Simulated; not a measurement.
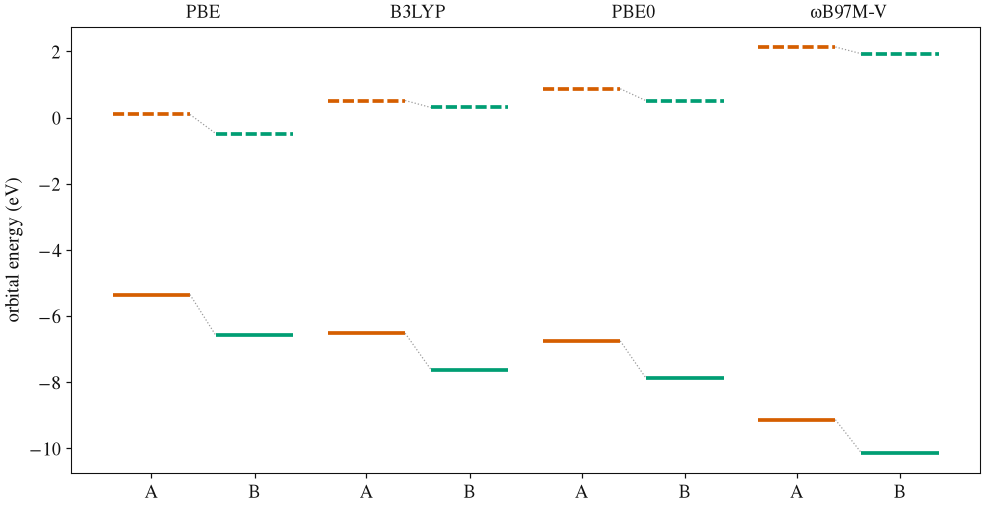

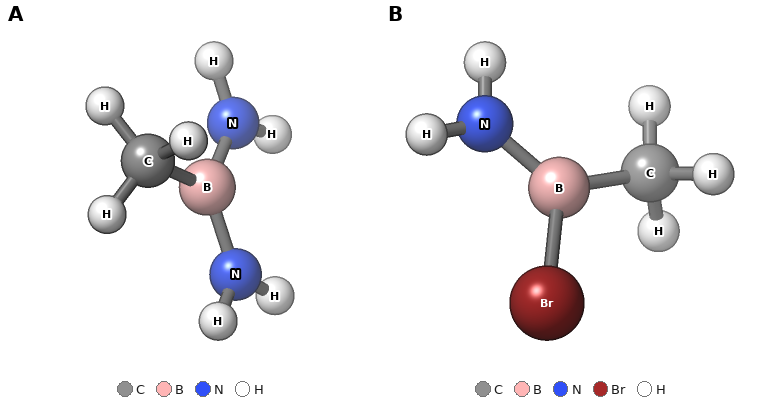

One change: A, CH₇BN₂ (SMILES CB(N)N), becomes B, CH₅BBrN (SMILES CB(N)Br). NH₂ on B is replaced by Br. HOMO (solid) and LUMO (dashed) computed in def2-TZVPP at PBE0-D4/def2-TZVP geometries, both minima by their frequencies, gas phase. Empty levels above zero depend strongly on the basis.

> What does the change do to HOMO and LUMO?

PBE: the HOMO falls by 1.23 eV, the LUMO falls by 0.58 eV, and the separation goes from 5.45 to 6.10 eV. B3LYP: the HOMO falls by 1.10 eV, the LUMO falls by 0.21 eV, and the separation goes from 7.03 to 7.92 eV. PBE0: the HOMO falls by 1.13 eV, the LUMO falls by 0.36 eV, and the separation goes from 7.62 to 8.39 eV. ωB97M-V: the HOMO falls by 1.00 eV, the LUMO falls by 0.20 eV, and the separation goes from 11.27 to 12.06 eV.

> Do the functionals agree on the effect?

They agree on the direction for both levels; the HOMO shift lies between −1.23 and −1.00 eV and the LUMO shift between −0.58 and −0.20 eV, while the separations themselves differ by up to 6.0 eV between functionals.
